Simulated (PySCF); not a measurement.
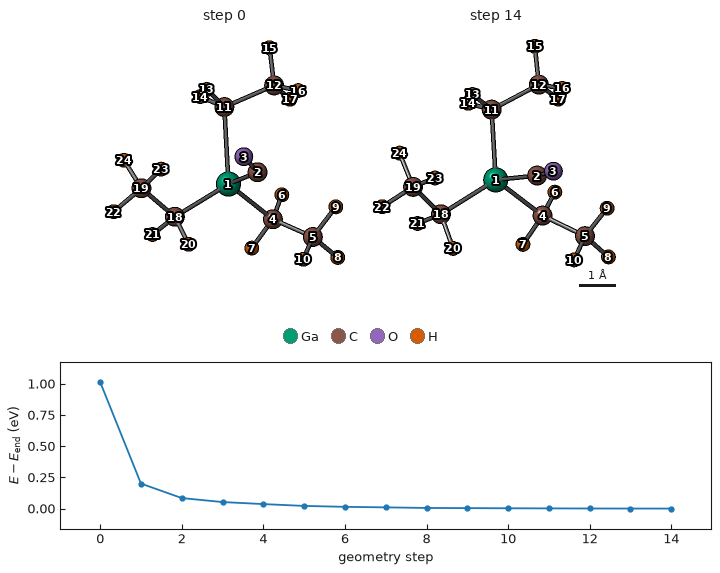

First and last geometry of a relaxation of C$_{7}$H$_{15}$GaO, with the history of the run. The picture is a ball-and-stick view, seen at a tilt.

The start comes from GFN2-xTB. Its atoms were then displaced at random by about 0.03 Å.

Computed with PySCF 2.14.0, density-fitted response routines, PBE0-D3(BJ)/def2-SVP geometry optimisation, gas phase. 

Question: Read the history and describe the run.

Answer: It converged. Over 14 geometry steps the energy falls by 1.014 eV. The largest move after the best rigid fit is that of O3, 1.17 Å. Largest moves by element: O 1.17 Å, H 0.50 Å, C 0.28 Å, Ga 0.16 Å. Among the contacts that change: Ga1–C2 2.099 → 2.296 Å, Ga1–C11 2.182 → 2.001 Å, Ga1–C4 2.095 → 1.999 Å, C5–H9 1.175 → 1.104 Å. Bond angles that change, for instance: Ga1–C2–O3 135.1° → 172.8°, C2–Ga1–C4 115.1° → 99.5°, C2–Ga1–C11 83.8° → 93.5°. Cost: 5.5 min on 2 threads of Intel(R) Xeon(R) Platinum 8259CL CPU @ 2.50GHz, on a shared host.

```csv
step,"E − E(0), eV"
0,0.0000
1,-0.8138
2,-0.9298
3,-0.9618
4,-0.9781
5,-0.9928
6,-1.0001
7,-1.0044
8,-1.0091
9,-1.0105
10,-1.0118
11,-1.0126
12,-1.0134
13,-1.0139
14,-1.0141
```
